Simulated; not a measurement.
**Run report: WH3Cl4OF, molecular dynamics (part 1 of 3)**

System: WH3Cl4OF.
Method: RKS PBE/def2-SVP.

It belongs to a series of runs on one base structure; here: dynamics from the highest image of the converged band. Figures and captions count atoms from 1; the log counts them from 0 in places.

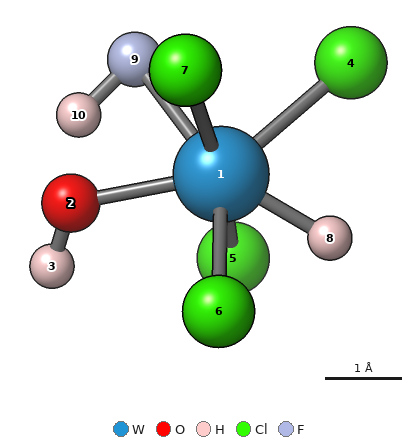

Figure 1. The structure as given in the input (ball-and-stick view, seen at a tilt; atoms are numbered from 1 in the order of the input). Sticks mark near contacts. Bond lengths as drawn: Cl–W 2.31 to 2.37 Å, F–H 1.06 Å, F–W 2.27 Å, H–O 0.98 Å, H–W 1.66 Å and O–W 2.04 Å.

Input:
```yaml
crystal:
  periodic: [false, false, false]
  atoms:
    - { symbol: W, position_ang: [0.148894, -0.079556, 0.132155] }
    - { symbol: O, position_ang: [-0.429641, 0.413855, 2.02673] }
    - { symbol: H, position_ang: [-1.121401, 1.096711, 2.141325] }
    - { symbol: Cl, position_ang: [1.968425, -0.049428, -1.308194] }
    - { symbol: Cl, position_ang: [-0.253897, 2.239756, -0.180422] }
    - { symbol: Cl, position_ang: [-1.981638, -0.937709, -0.148938] }
    - { symbol: Cl, position_ang: [0.837508, -2.192405, 0.797454] }
    - { symbol: H, position_ang: [-0.387581, 0.195214, -1.418723] }
    - { symbol: F, position_ang: [1.75863, 0.71507, 1.517846] }
    - { symbol: H, position_ang: [0.888601, 0.752091, 2.124165] }
basis:
  gaussian: { orbitals: def2-SVP }
hamiltonian:
  xc: pbe
md:
  timestep: 0.5
  n_steps: 200
  ensemble: nve
  temperature: 100.0
  initial_velocities: maxwell_boltzmann
  seed: 2801
```

Run as:
```bash
dft run input.yaml --threads 4 --pin off --max-ram 5120MiB --backend cpu --events-out ev --progress --plain --runs-dir out
```

The program's output:
```
Engine: dft, aarch64-unknown-linux-gnu
Functional definition: PBE
  parameter kappa = 0.804
  parameter beta = 0.06672455060314922
  exchange = pbe_x(kappa = kappa, mu = beta*pi^2/3)
  correlation = pbe_c(beta = beta)
1552 factors; their error is unknown
mean field evaluation 1: about -56683.6327 eV, gradient 6.3e1 eV
mean field evaluation 2: about -56484.2920 eV, gradient 2.6e2 eV
mean field evaluation 4: about -56690.1425 eV, gradient 2.1e1 eV
mean field evaluation 8: about -56691.1101 eV, gradient 7.5e-1 eV
mean field evaluation 16: about -56691.0170 eV, gradient 4.0e-3 eV
mean field -56691.01702870 eV, -2083.3564492533 hartree, gradient 3.2e-5 eV, S^2 0.000000; 0 other end points of the search recorded, 0 dependent functions left out
the calculation of the forces begins
reference -56691.01710135 eV, -2083.3564519230 hartree; 51, 51 occupied and 96, 96 virtual orbitals, 1552 factors
md step     0: t =     0.00 fs  T =   100.0 K  F+E_penalty+E_count = -56691.01702870 eV  E_kin = 0.103408 eV  conserved = -56690.91362070 eV  (35 SCF iters)
these checks for a lower state are left out or cut short: starts, cluster_reference, orbital_swaps, neighbouring_geometries, increment
1552 factors; their error is unknown
mean field -56691.01639419 eV, -2083.3564259356 hartree, gradient 1.4e-5 eV, S^2 0.000000; 0 other end points of the search recorded, 0 dependent functions left out
the calculation of the forces begins
reference -56691.01646687 eV, -2083.3564286065 hartree; 51, 51 occupied and 96, 96 virtual orbitals, 1552 factors
md step     1: t =     0.50 fs  T =    99.4 K  F+E_penalty+E_count = -56691.01639419 eV  E_kin = 0.102784 eV  conserved = -56690.91360976 eV  (35 SCF iters)
[... from here on the SCF iterations and repeated set-up lines of each step are left out, up to the last step ...]
md step     2: t =     1.00 fs  T =    97.5 K  F+E_penalty+E_count = -56691.01444661 eV  E_kin = 0.100860 eV  conserved = -56690.91358677 eV  (35 SCF iters)
md step     3: t =     1.50 fs  T =    94.7 K  F+E_penalty+E_count = -56691.01153459 eV  E_kin = 0.097976 eV  conserved = -56690.91355879 eV  (35 SCF iters)
md step     4: t =     2.00 fs  T =    91.4 K  F+E_penalty+E_count = -56691.00808828 eV  E_kin = 0.094555 eV  conserved = -56690.91353358 eV  (35 SCF iters)
md step     5: t =     2.50 fs  T =    88.0 K  F+E_penalty+E_count = -56691.00449682 eV  E_kin = 0.090980 eV  conserved = -56690.91351697 eV  (35 SCF iters)
md step     6: t =     3.00 fs  T =    84.6 K  F+E_penalty+E_count = -56691.00102080 eV  E_kin = 0.087510 eV  conserved = -56690.91351042 eV  (35 SCF iters)
md step     7: t =     3.50 fs  T =    81.5 K  F+E_penalty+E_count = -56690.99777158 eV  E_kin = 0.084261 eV  conserved = -56690.91351013 eV  (35 SCF iters)
md step     8: t =     4.00 fs  T =    78.6 K  F+E_penalty+E_count = -56690.99475876 eV  E_kin = 0.081247 eV  conserved = -56690.91351155 eV  (35 SCF iters)
md step     9: t =     4.50 fs  T =    75.9 K  F+E_penalty+E_count = -56690.99196366 eV  E_kin = 0.078453 eV  conserved = -56690.91351075 eV  (35 SCF iters)
md step    10: t =     5.00 fs  T =    73.4 K  F+E_penalty+E_count = -56690.98940048 eV  E_kin = 0.075894 eV  conserved = -56690.91350664 eV  (35 SCF iters)
md step    11: t =     5.50 fs  T =    71.2 K  F+E_penalty+E_count = -56690.98713310 eV  E_kin = 0.073632 eV  conserved = -56690.91350108 eV  (35 SCF iters)
md step    12: t =     6.00 fs  T =    69.4 K  F+E_penalty+E_count = -56690.98524621 eV  E_kin = 0.071748 eV  conserved = -56690.91349785 eV  (35 SCF iters)
md step    13: t =     6.50 fs  T =    68.0 K  F+E_penalty+E_count = -56690.98378987 eV  E_kin = 0.070290 eV  conserved = -56690.91349995 eV  (35 SCF iters)
md step    14: t =     7.00 fs  T =    66.9 K  F+E_penalty+E_count = -56690.98273076 eV  E_kin = 0.069222 eV  conserved = -56690.91350861 eV  (35 SCF iters)
md step    15: t =     7.50 fs  T =    66.2 K  F+E_penalty+E_count = -56690.98193365 eV  E_kin = 0.068412 eV  conserved = -56690.91352203 eV  (35 SCF iters)
md step    16: t =     8.00 fs  T =    65.4 K  F+E_penalty+E_count = -56690.98118801 eV  E_kin = 0.067652 eV  conserved = -56690.91353603 eV  (35 SCF iters)
md step    17: t =     8.50 fs  T =    64.5 K  F+E_penalty+E_count = -56690.98027399 eV  E_kin = 0.066728 eV  conserved = -56690.91354561 eV  (35 SCF iters)
md step    18: t =     9.00 fs  T =    63.3 K  F+E_penalty+E_count = -56690.97904519 eV  E_kin = 0.065499 eV  conserved = -56690.91354611 eV  (35 SCF iters)
md step    19: t =     9.50 fs  T =    61.9 K  F+E_penalty+E_count = -56690.97749830 eV  E_kin = 0.063962 eV  conserved = -56690.91353611 eV  (36 SCF iters)
md step    20: t =    10.00 fs  T =    60.2 K  F+E_penalty+E_count = -56690.97579407 eV  E_kin = 0.062276 eV  conserved = -56690.91351838 eV  (35 SCF iters)
md step    21: t =    10.50 fs  T =    58.7 K  F+E_penalty+E_count = -56690.97421328 eV  E_kin = 0.060714 eV  conserved = -56690.91349929 eV  (35 SCF iters)
md step    22: t =    11.00 fs  T =    57.6 K  F+E_penalty+E_count = -56690.97305747 eV  E_kin = 0.059571 eV  conserved = -56690.91348634 eV  (35 SCF iters)
md step    23: t =    11.50 fs  T =    57.1 K  F+E_penalty+E_count = -56690.97253340 eV  E_kin = 0.059049 eV  conserved = -56690.91348473 eV  (35 SCF iters)
md step    24: t =    12.00 fs  T =    57.2 K  F+E_penalty+E_count = -56690.97267238 eV  E_kin = 0.059177 eV  conserved = -56690.91349504 eV  (35 SCF iters)
md step    25: t =    12.50 fs  T =    57.8 K  F+E_penalty+E_count = -56690.97332114 eV  E_kin = 0.059808 eV  conserved = -56690.91351309 eV  (35 SCF iters)
md step    26: t =    13.00 fs  T =    58.7 K  F+E_penalty+E_count = -56690.97420517 eV  E_kin = 0.060673 eV  conserved = -56690.91353223 eV  (35 SCF iters)
md step    27: t =    13.50 fs  T =    59.5 K  F+E_penalty+E_count = -56690.97503069 eV  E_kin = 0.061484 eV  conserved = -56690.91354652 eV  (35 SCF iters)
md step    28: t =    14.00 fs  T =    60.0 K  F+E_penalty+E_count = -56690.97557691 eV  E_kin = 0.062024 eV  conserved = -56690.91355333 eV  (35 SCF iters)
md step    29: t =    14.50 fs  T =    60.1 K  F+E_penalty+E_count = -56690.97574009 eV  E_kin = 0.062187 eV  conserved = -56690.91355293 eV  (36 SCF iters)
md step    30: t =    15.00 fs  T =    59.9 K  F+E_penalty+E_count = -56690.97552367 eV  E_kin = 0.061975 eV  conserved = -56690.91354905 eV  (36 SCF iters)
md step    31: t =    15.50 fs  T =    59.4 K  F+E_penalty+E_count = -56690.97498443 eV  E_kin = 0.061439 eV  conserved = -56690.91354569 eV  (36 SCF iters)
md step    32: t =    16.00 fs  T =    58.6 K  F+E_penalty+E_count = -56690.97416964 eV  E_kin = 0.060624 eV  conserved = -56690.91354573 eV  (36 SCF iters)
md step    33: t =    16.50 fs  T =    57.6 K  F+E_penalty+E_count = -56690.97307308 eV  E_kin = 0.059523 eV  conserved = -56690.91354969 eV  (35 SCF iters)
md step    34: t =    17.00 fs  T =    56.2 K  F+E_penalty+E_count = -56690.97162983 eV  E_kin = 0.058075 eV  conserved = -56690.91355531 eV  (35 SCF iters)
md step    35: t =    17.50 fs  T =    54.3 K  F+E_penalty+E_count = -56690.96975290 eV  E_kin = 0.056195 eV  conserved = -56690.91355832 eV  (34 SCF iters)
md step    36: t =    18.00 fs  T =    52.1 K  F+E_penalty+E_count = -56690.96739747 eV  E_kin = 0.053843 eV  conserved = -56690.91355483 eV  (34 SCF iters)
md step    37: t =    18.50 fs  T =    49.4 K  F+E_penalty+E_count = -56690.96462171 eV  E_kin = 0.051079 eV  conserved = -56690.91354315 eV  (34 SCF iters)
md step    38: t =    19.00 fs  T =    46.5 K  F+E_penalty+E_count = -56690.96161277 eV  E_kin = 0.048088 eV  conserved = -56690.91352497 eV  (34 SCF iters)
md step    39: t =    19.50 fs  T =    43.7 K  F+E_penalty+E_count = -56690.95865746 eV  E_kin = 0.045152 eV  conserved = -56690.91350550 eV  (34 SCF iters)
md step    40: t =    20.00 fs  T =    41.2 K  F+E_penalty+E_count = -56690.95606118 eV  E_kin = 0.042570 eV  conserved = -56690.91349111 eV  (36 SCF iters)
md step    41: t =    20.50 fs  T =    39.2 K  F+E_penalty+E_count = -56690.95404884 eV  E_kin = 0.040562 eV  conserved = -56690.91348654 eV  (34 SCF iters)
md step    42: t =    21.00 fs  T =    37.9 K  F+E_penalty+E_count = -56690.95269302 eV  E_kin = 0.039201 eV  conserved = -56690.91349227 eV  (34 SCF iters)
md step    43: t =    21.50 fs  T =    37.1 K  F+E_penalty+E_count = -56690.95190512 eV  E_kin = 0.038400 eV  conserved = -56690.91350486 eV  (34 SCF iters)
md step    44: t =    22.00 fs  T =    36.7 K  F+E_penalty+E_count = -56690.95148983 eV  E_kin = 0.037971 eV  conserved = -56690.91351855 eV  (34 SCF iters)
md step    45: t =    22.50 fs  T =    36.5 K  F+E_penalty+E_count = -56690.95123407 eV  E_kin = 0.037706 eV  conserved = -56690.91352831 eV  (34 SCF iters)
md step    46: t =    23.00 fs  T =    36.2 K  F+E_penalty+E_count = -56690.95098544 eV  E_kin = 0.037454 eV  conserved = -56690.91353172 eV  (36 SCF iters)
md step    47: t =    23.50 fs  T =    35.9 K  F+E_penalty+E_count = -56690.95068914 eV  E_kin = 0.037159 eV  conserved = -56690.91352995 eV  (36 SCF iters)
md step    48: t =    24.00 fs  T =    35.6 K  F+E_penalty+E_count = -56690.95037410 eV  E_kin = 0.036848 eV  conserved = -56690.91352584 eV  (36 SCF iters)
md step    49: t =    24.50 fs  T =    35.4 K  F+E_penalty+E_count = -56690.95010728 eV  E_kin = 0.036585 eV  conserved = -56690.91352256 eV  (35 SCF iters)
md step    50: t =    25.00 fs  T =    35.2 K  F+E_penalty+E_count = -56690.94994202 eV  E_kin = 0.036420 eV  conserved = -56690.91352233 eV  (35 SCF iters)
md step    51: t =    25.50 fs  T =    35.2 K  F+E_penalty+E_count = -56690.94988501 eV  E_kin = 0.036360 eV  conserved = -56690.91352493 eV  (35 SCF iters)
md step    52: t =    26.00 fs  T =    35.2 K  F+E_penalty+E_count = -56690.94989775 eV  E_kin = 0.036370 eV  conserved = -56690.91352820 eV  (35 SCF iters)
md step    53: t =    26.50 fs  T =    35.2 K  F+E_penalty+E_count = -56690.94992969 eV  E_kin = 0.036401 eV  conserved = -56690.91352898 eV  (36 SCF iters)
md step    54: t =    27.00 fs  T =    35.2 K  F+E_penalty+E_count = -56690.94996782 eV  E_kin = 0.036443 eV  conserved = -56690.91352470 eV  (36 SCF iters)
md step    55: t =    27.50 fs  T =    35.4 K  F+E_penalty+E_count = -56690.95007658 eV  E_kin = 0.036562 eV  conserved = -56690.91351502 eV  (36 SCF iters)
md step    56: t =    28.00 fs  T =    35.7 K  F+E_penalty+E_count = -56690.95040200 eV  E_kin = 0.036899 eV  conserved = -56690.91350292 eV  (36 SCF iters)
md step    57: t =    28.50 fs  T =    36.4 K  F+E_penalty+E_count = -56690.95112579 eV  E_kin = 0.037632 eV  conserved = -56690.91349394 eV  (36 SCF iters)
md step    58: t =    29.00 fs  T =    37.6 K  F+E_penalty+E_count = -56690.95238024 eV  E_kin = 0.038886 eV  conserved = -56690.91349386 eV  (36 SCF iters)
md step    59: t =    29.50 fs  T =    39.3 K  F+E_penalty+E_count = -56690.95416022 eV  E_kin = 0.040655 eV  conserved = -56690.91350563 eV  (36 SCF iters)
md step    60: t =    30.00 fs  T =    41.3 K  F+E_penalty+E_count = -56690.95627862 eV  E_kin = 0.042751 eV  conserved = -56690.91352734 eV  (35 SCF iters)
md step    61: t =    30.50 fs  T =    43.4 K  F+E_penalty+E_count = -56690.95839638 eV  E_kin = 0.044844 eV  conserved = -56690.91355257 eV  (36 SCF iters)
md step    62: t =    31.00 fs  T =    45.0 K  F+E_penalty+E_count = -56690.96012176 eV  E_kin = 0.046549 eV  conserved = -56690.91357298 eV  (35 SCF iters)
md step    63: t =    31.50 fs  T =    46.0 K  F+E_penalty+E_count = -56690.96113865 eV  E_kin = 0.047557 eV  conserved = -56690.91358193 eV  (35 SCF iters)
md step    64: t =    32.00 fs  T =    46.2 K  F+E_penalty+E_count = -56690.96130907 eV  E_kin = 0.047732 eV  conserved = -56690.91357704 eV  (35 SCF iters)
md step    65: t =    32.50 fs  T =    45.6 K  F+E_penalty+E_count = -56690.96071066 eV  E_kin = 0.047150 eV  conserved = -56690.91356067 eV  (35 SCF iters)
md step    66: t =    33.00 fs  T =    44.5 K  F+E_penalty+E_count = -56690.95960054 eV  E_kin = 0.046062 eV  conserved = -56690.91353850 eV  (36 SCF iters)
md step    67: t =    33.50 fs  T =    43.3 K  F+E_penalty+E_count = -56690.95832694 eV  E_kin = 0.044810 eV  conserved = -56690.91351715 eV  (36 SCF iters)
md step    68: t =    34.00 fs  T =    42.3 K  F+E_penalty+E_count = -56690.95722597 eV  E_kin = 0.043724 eV  conserved = -56690.91350191 eV  (35 SCF iters)
md step    69: t =    34.50 fs  T =    41.6 K  F+E_penalty+E_count = -56690.95653946 eV  E_kin = 0.043045 eV  conserved = -56690.91349478 eV  (36 SCF iters)
md step    70: t =    35.00 fs  T =    41.5 K  F+E_penalty+E_count = -56690.95637995 eV  E_kin = 0.042885 eV  conserved = -56690.91349489 eV  (36 SCF iters)
md step    71: t =    35.50 fs  T =    41.8 K  F+E_penalty+E_count = -56690.95674535 eV  E_kin = 0.043247 eV  conserved = -56690.91349859 eV  (36 SCF iters)
md step    72: t =    36.00 fs  T =    42.6 K  F+E_penalty+E_count = -56690.95757330 eV  E_kin = 0.044071 eV  conserved = -56690.91350231 eV  (35 SCF iters)
md step    73: t =    36.50 fs  T =    43.8 K  F+E_penalty+E_count = -56690.95880224 eV  E_kin = 0.045299 eV  conserved = -56690.91350330 eV  (35 SCF iters)
md step    74: t =    37.00 fs  T =    45.4 K  F+E_penalty+E_count = -56690.96041124 eV  E_kin = 0.046909 eV  conserved = -56690.91350204 eV  (36 SCF iters)
md step    75: t =    37.50 fs  T =    47.3 K  F+E_penalty+E_count = -56690.96241227 eV  E_kin = 0.048910 eV  conserved = -56690.91350199 eV  (35 SCF iters)
md step    76: t =    38.00 fs  T =    49.6 K  F+E_penalty+E_count = -56690.96479770 eV  E_kin = 0.051290 eV  conserved = -56690.91350765 eV  (35 SCF iters)
md step    77: t =    38.50 fs  T =    52.2 K  F+E_penalty+E_count = -56690.96747244 eV  E_kin = 0.053951 eV  conserved = -56690.91352164 eV  (35 SCF iters)
md step    78: t =    39.00 fs  T =    54.8 K  F+E_penalty+E_count = -56690.97021519 eV  E_kin = 0.056673 eV  conserved = -56690.91354252 eV  (35 SCF iters)
md step    79: t =    39.50 fs  T =    57.2 K  F+E_penalty+E_count = -56690.97270192 eV  E_kin = 0.059137 eV  conserved = -56690.91356459 eV  (35 SCF iters)
md step    80: t =    40.00 fs  T =    59.0 K  F+E_penalty+E_count = -56690.97459261 eV  E_kin = 0.061012 eV  conserved = -56690.91358032 eV  (35 SCF iters)
md step    81: t =    40.50 fs  T =    60.0 K  F+E_penalty+E_count = -56690.97564629 eV  E_kin = 0.062062 eV  conserved = -56690.91358420 eV  (35 SCF iters)
md step    82: t =    41.00 fs  T =    60.2 K  F+E_penalty+E_count = -56690.97581141 eV  E_kin = 0.062237 eV  conserved = -56690.91357400 eV  (36 SCF iters)
md step    83: t =    41.50 fs  T =    59.7 K  F+E_penalty+E_count = -56690.97525659 eV  E_kin = 0.061704 eV  conserved = -56690.91355264 eV  (35 SCF iters)
md step    84: t =    42.00 fs  T =    58.8 K  F+E_penalty+E_count = -56690.97432615 eV  E_kin = 0.060800 eV  conserved = -56690.91352624 eV  (35 SCF iters)
md step    85: t =    42.50 fs  T =    58.0 K  F+E_penalty+E_count = -56690.97344115 eV  E_kin = 0.059939 eV  conserved = -56690.91350243 eV  (35 SCF iters)
md step    86: t =    43.00 fs  T =    57.5 K  F+E_penalty+E_count = -56690.97297866 eV  E_kin = 0.059491 eV  conserved = -56690.91348761 eV  (35 SCF iters)
md step    87: t =    43.50 fs  T =    57.7 K  F+E_penalty+E_count = -56690.97316869 eV  E_kin = 0.059683 eV  conserved = -56690.91348579 eV  (35 SCF iters)
md step    88: t =    44.00 fs  T =    58.5 K  F+E_penalty+E_count = -56690.97403646 eV  E_kin = 0.060540 eV  conserved = -56690.91349649 eV  (35 SCF iters)
md step    89: t =    44.50 fs  T =    59.9 K  F+E_penalty+E_count = -56690.97540902 eV  E_kin = 0.061893 eV  conserved = -56690.91351567 eV  (35 SCF iters)
```

The PBE/def2-SVP dynamics run behind this (10 atoms in its input) took 7.8 min (wall time) on 4 threads of Arm Neoverse V2, with a peak memory of 0.24 GiB. The host was shared, and the program was a development build.
